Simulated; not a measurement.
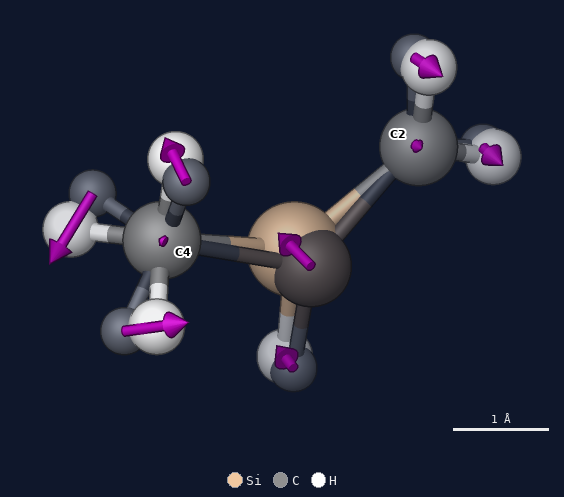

A relaxation of C2H6Si. The starting structure is drawn faded, the final one solid; purple arrows show the displacements, magnified 2 times. The two geometries are superimposed by the best rigid fit.

The picture is a ball-and-stick view, seen at a tilt.

It is one of the separated products of a reaction.

Theory: RKS PBE0-D4/def2-TZVP. (force threshold 0.005 eV/Å; at most 200 steps)

Atoms of which element are displaced furthest, and by how much?

Hydrogen: up to 0.45 Å, against 0.32 Å for silicon.

Describe the change and its energy.

The energy falls by 0.146 eV in 14 accepted moves (17 points after the start). The largest force component goes from 0.6 to 0.0028 eV/Å. The line search rejected the trial steps at points 3, 6, 10 of the run, counted from 0. The atom that moves furthest after the best rigid fit is an H atom (0.45 Å). Largest moves by element: H 0.45 Å, Si 0.32 Å, C 0.06 Å. Near-neighbour distances that change, for instance: C–Si 1.713 → 1.698 Å, C–Si 1.874 → 1.859 Å, H–Si 1.492 → 1.482 Å. Among the angles between lasting bonds that change: C–Si–C 121.4° → 124.9°, H–Si–C 112.1° → 114.4°. The run took about 60 core-seconds on a shared host.
